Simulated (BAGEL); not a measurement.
# doublet CH4S+ at 4 levels

Wanted: a comparison of 4 runs (UHF/3-21G, ROHF/6-31G*, ROHF/cc-pVTZ, FCI/STO-3G) of doublet CH4S+. 

The results are computed with BAGEL 1.2.2.

**1. The molecule**

CH4S+: 6 atoms, total charge +1, spin state doublet. SMILES of the parent species: `CS`. Geometry: relaxed at GFN2-xTB. That shape belongs to the parent species and isn't relaxed for this state.

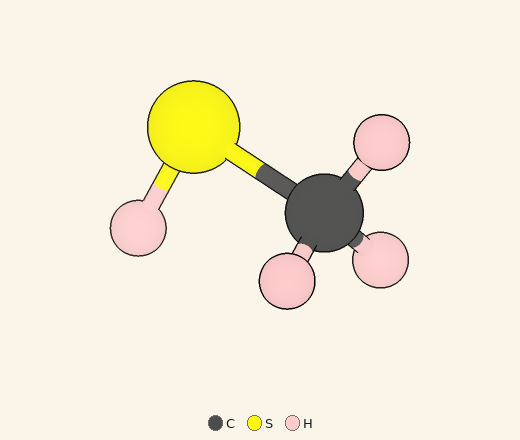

Viewed from a chosen angle; carbon dark grey, sulfur yellow, hydrogen pink.

**2. The energy at UHF/3-21G (density fitting with qzvpp-jkfit) (run 1)**

The input, input.json:

```json
{ "bagel": [

{
  "title": "molecule",
  "basis": "3-21g",
  "df_basis": "qzvpp-jkfit",
  "angstrom": true,
  "geometry": [
    { "atom": "C", "xyz": [   -0.147600,   -0.292240,   -0.383640 ] },
    { "atom": "S", "xyz": [    0.566370,    0.045410,    1.257020 ] },
    { "atom": "H", "xyz": [   -1.177690,    0.050770,   -0.412920 ] },
    { "atom": "H", "xyz": [   -0.111630,   -1.368700,   -0.517730 ] },
    { "atom": "H", "xyz": [    0.446400,    0.196670,   -1.149940 ] },
    { "atom": "H", "xyz": [    0.424140,    1.368100,    1.207200 ] }
  ]
},
{
  "title": "uhf",
  "charge": 1,
  "nopen": 1
},
{
  "title": "print",
  "file": "orbitals.molden",
  "orbitals": true
}

]}
```

The run is started by

```sh
BAGEL_NUM_THREADS=1 BAGEL input.json > input.out
```

The log of the run:

```text
* using 1 threads per process

  ===============================================================
  ===============================================================

  *** Geometry ***

  { "atom" : "C", "xyz" : [     -0.278924,     -0.552254,     -0.724975 ] },
  { "atom" : "S", "xyz" : [      1.070284,      0.085812,      2.375424 ] },
  { "atom" : "H", "xyz" : [     -2.225512,      0.095941,     -0.780306 ] },
  { "atom" : "H", "xyz" : [     -0.210950,     -2.586468,     -0.978368 ] },
  { "atom" : "H", "xyz" : [      0.843574,      0.371652,     -2.173072 ] },
  { "atom" : "H", "xyz" : [      0.801508,      2.585334,      2.281277 ] },

  Number of auxiliary basis functions:      275

  Since a DF basis is specified, we compute 2- and 3-index integrals:
    o Being stored without compression. Storage requirement is 0.002 GB

  Number of basis functions:       30
  Number of electrons      :       26

    * METHOD: MOLECULE                             0.04

  *** Open-shell HF ***

  === Nuclear Repulsion ===
    56.4144824538

      * DIIS with orbital gradients will be used.

  === UHF iteration (3-21g) ===
      0       -435.15266648          0.03376892           0.01
      1       -435.19921298          0.00899481           0.01
      2       -435.20344440          0.00374530           0.01
      3       -435.20438140          0.00173277           0.01
      4       -435.20468435          0.00047250           0.01
      5       -435.20474486          0.00010594           0.01
      6       -435.20475666          0.00001564           0.01
      7       -435.20476101          0.00000601           0.01
      8       -435.20476362          0.00000304           0.01
      9       -435.20476479          0.00000133           0.01
     10       -435.20476500          0.00000047           0.01
     11       -435.20476501          0.00000025           0.01
     12       -435.20476501          0.00000010           0.01
     13       -435.20476501          0.00000002           0.01
     14       -435.20476501          0.00000001           0.01
    * SCF iteration converged.

    * S^2 (UHF) is 0.7581

    * Permanent dipole moment:
           (    0.155070,    -0.553901,     0.231369) a.u.

    * METHOD: UHF                                  0.18

    * METHOD: PRINT                                0.00

  ===============================================================
```

Run time: 0.38 s. Hardware: 1 thread of Arm Neoverse V2, shared host.

**3. The energy at ROHF/6-31G(d) (density fitting with qzvpp-jkfit, spherical functions) (run 2)**

The input, calc.json:

```json
{ "bagel" : [

{
  "title" : "molecule",
  "basis" : "6-31gs.json",
  "df_basis" : "qzvpp-jkfit",
  "angstrom" : "true",
  "geometry" : [
    { "atom" : "C", "xyz" : [      -0.147600,      -0.292240,      -0.383640 ] },
    { "atom" : "S", "xyz" : [       0.566370,       0.045410,       1.257020 ] },
    { "atom" : "H", "xyz" : [      -1.177690,       0.050770,      -0.412920 ] },
    { "atom" : "H", "xyz" : [      -0.111630,      -1.368700,      -0.517730 ] },
    { "atom" : "H", "xyz" : [       0.446400,       0.196670,      -1.149940 ] },
    { "atom" : "H", "xyz" : [       0.424140,       1.368100,       1.207200 ] }
  ]
},

{
  "title" : "rohf",
  "charge" : 1,
  "nopen" : 1
},

{
  "title" : "print",
  "file" : "orbitals.molden",
  "orbitals" : "true"
}

]}
```

The basis set 6-31G* is read from a file made from the Basis Set Exchange's data (not shown).

The run is started by

```sh
BAGEL_NUM_THREADS=1 BAGEL calc.json > calc.out
```

The log of the run:

```text
* using 1 threads per process

  ===============================================================
  ===============================================================

  *** Geometry ***

  { "atom" : "C", "xyz" : [     -0.278924,     -0.552254,     -0.724975 ] },
  { "atom" : "S", "xyz" : [      1.070284,      0.085812,      2.375424 ] },
  { "atom" : "H", "xyz" : [     -2.225512,      0.095941,     -0.780306 ] },
  { "atom" : "H", "xyz" : [     -0.210950,     -2.586468,     -0.978368 ] },
  { "atom" : "H", "xyz" : [      0.843574,      0.371652,     -2.173072 ] },
  { "atom" : "H", "xyz" : [      0.801508,      2.585334,      2.281277 ] },

  Number of auxiliary basis functions:      275

  Since a DF basis is specified, we compute 2- and 3-index integrals:
    o Being stored without compression. Storage requirement is 0.004 GB

  Number of basis functions:       40
  Number of electrons      :       26

    * METHOD: MOLECULE                             0.05

  *** Open-shell HF ***

  === Nuclear Repulsion ===
    56.4144824538

      * DIIS with orbital gradients will be used.

  === ROHF iteration (6-31gs.json) ===
      0       -437.31728414          0.03513309           0.02
      1       -437.37752418          0.01080084           0.02
      2       -437.38400415          0.00429099           0.02
      3       -437.38525732          0.00172061           0.02
      4       -437.38558302          0.00044512           0.02
      5       -437.38563352          0.00014131           0.02
      6       -437.38564188          0.00001825           0.02
      7       -437.38564476          0.00000532           0.02
      8       -437.38564487          0.00000107           0.02
      9       -437.38564486          0.00000026           0.02
     10       -437.38564485          0.00000008           0.02
     11       -437.38564485          0.00000002           0.02
     12       -437.38564485          0.00000002           0.02
     13       -437.38564485          0.00000001           0.02
     14       -437.38564485          0.00000001           0.02
    * SCF iteration converged.

    * S^2 (ROHF) is 0.7500

    * Permanent dipole moment:
           (    0.090757,    -0.441497,     0.112048) a.u.

    * METHOD: ROHF                                 0.29

    * METHOD: PRINT                                0.00

  ===============================================================
```

Wall time 0.5 s (1 thread of Arm Neoverse V2, shared host).

Run 3 isn't shown in full; the table further down has it.

**4. The energy at FCI/STO-3G (density fitting with qzvpp-jkfit) (run 4)**

The input, input.json:

```json
{ "bagel": [

{
  "title": "molecule",
  "basis": "sto-3g",
  "df_basis": "qzvpp-jkfit",
  "angstrom": "true",
  "geometry": [
    { "atom": "C", "xyz": [      -0.147600,      -0.292240,      -0.383640 ] },
    { "atom": "S", "xyz": [       0.566370,       0.045410,       1.257020 ] },
    { "atom": "H", "xyz": [      -1.177690,       0.050770,      -0.412920 ] },
    { "atom": "H", "xyz": [      -0.111630,      -1.368700,      -0.517730 ] },
    { "atom": "H", "xyz": [       0.446400,       0.196670,      -1.149940 ] },
    { "atom": "H", "xyz": [       0.424140,       1.368100,       1.207200 ] }
  ]
},

{ "title": "hf", "charge": 2 },

{ "title": "fci", "nstate": 1, "charge": 1, "ncore": 6, "nspin": 1 }

]}
```

The run is started by

```sh
BAGEL_NUM_THREADS=1 BAGEL input.json > input.out
```

The log of the run:

```text
* using 1 threads per process

  ===============================================================
  ===============================================================

  *** Geometry ***

  { "atom" : "C", "xyz" : [     -0.278924,     -0.552254,     -0.724975 ] },
  { "atom" : "S", "xyz" : [      1.070284,      0.085812,      2.375424 ] },
  { "atom" : "H", "xyz" : [     -2.225512,      0.095941,     -0.780306 ] },
  { "atom" : "H", "xyz" : [     -0.210950,     -2.586468,     -0.978368 ] },
  { "atom" : "H", "xyz" : [      0.843574,      0.371652,     -2.173072 ] },
  { "atom" : "H", "xyz" : [      0.801508,      2.585334,      2.281277 ] },

  Number of auxiliary basis functions:      275

  Since a DF basis is specified, we compute 2- and 3-index integrals:
    o Being stored without compression. Storage requirement is 0.001 GB

  Number of basis functions:       18
  Number of electrons      :       26

    * METHOD: MOLECULE                             0.04

  *** RHF ***

  === Nuclear Repulsion ===
    56.4144824538

      * DIIS with orbital gradients will be used.

  === RHF iteration (sto-3g) ===
      0       -431.91264199          0.02385868           0.00
      1       -431.98748776          0.00397225           0.00
      2       -431.98971705          0.00160824           0.00
      3       -431.99022655          0.00075493           0.00
      4       -431.99036310          0.00029266           0.00
      5       -431.99039005          0.00003112           0.00
      6       -431.99039025          0.00000337           0.00
      7       -431.99039025          0.00000036           0.00
      8       -431.99039025          0.00000012           0.00
      9       -431.99039025          0.00000004           0.00
     10       -431.99039025          0.00000003           0.00
     11       -431.99039025          0.00000002           0.00
     12       -431.99039025          0.00000000           0.00
    * SCF iteration converged.

    * Permanent dipole moment:
           (    0.045733,    -0.796912,    -0.058059) a.u.

    * METHOD: HF                                   0.07

  ---------------------------
        FCI calculation
  ---------------------------

  Performs exactly the same way as Knowles & Handy 1984 CPL

  o alpha-beta strings
      length:          1716
  o size of the space
      determinant space:  731808
      spin-adapted space: 339768

  o single displacement lists (alpha)
      length:         33264
  o single displacement lists (beta)
      length:         38808

     guess   0:   closed 111111......         open ......1.....

  === FCI iteration ===

      0  0      -432.63472027     5.36e-04      1.18
      1  0      -432.76145417     2.35e-04      1.13
      2  0      -432.77941091     9.38e-05      1.16
      3  0      -432.78186178     3.42e-05      1.15
      4  0      -432.78214417     1.32e-05      1.15
      5  0      -432.78218688     5.55e-06      1.14
      6  0      -432.78219516     2.60e-06      1.16
      7  0      -432.78219692     1.31e-06      1.16
      8  0      -432.78219736     6.52e-07      1.15
      9  0      -432.78219748     3.38e-07      1.15
     10  0      -432.78219751     1.70e-07      1.15
     11  0      -432.78219751     7.31e-08      1.14
     12  0      -432.78219752     2.89e-08      1.15
     13  0      -432.78219752     1.08e-08      1.15
     14  0      -432.78219752     3.94e-09      1.15
     15  0      -432.78219752     1.45e-09      1.15
     16  0      -432.78219752     5.91e-10      1.14
     17  0      -432.78219752     3.11e-10      1.13
     18  0      -432.78219752     2.15e-10      1.19
     19  0      -432.78219752     1.50e-10      1.18
    ** throwing out 1 trial vectors **
     20  0 *    -432.78219752     7.49e-11      1.06

     * ci vector, state   0, <S^2> = 0.7500
       222222a.....     0.9380079277
       222a222.....    -0.1071815859
       2222a2ab....     0.0938229419
       22a222ab....    -0.0743687387
       2222b2aa....    -0.0674664956
       222.22a..2..     0.0599857295
       2222a2a.b...    -0.0588459108
       22222aa.b...    -0.0528833341
       2222b2a.a...     0.0505521038

    * METHOD: FCI                                 24.47

  ===============================================================
```

Wall time 25 s (1 thread of Arm Neoverse V2, shared host); peak memory 1.1 GiB.

**5. The series**

```csv
run,level,start charge,start multiplicity,energy (Eh),⟨S²⟩,wall time
1,UHF/3-21G (density fitting with qzvpp-jkfit),–,–,-435.204765,0.758,0.38 s
2,"ROHF/6-31G* (density fitting with qzvpp-jkfit, spherical functions)",–,–,-437.385645,0.750,0.5 s
3,ROHF/cc-pVTZ (density fitting with qzvpp-jkfit),–,–,-437.445933,0.750,1.5 s
4,FCI/STO-3G (density fitting with qzvpp-jkfit),2,1,-432.782198,–,25 s
```

**6. Summary of results**

| quantity | value |
| --- | --- |
| run 4: total energy | -432.78220 Eh |

**Reading.** In run 4 the basis is minimal, so the values are rough. All runs together took 27 s, the longest 25 s.
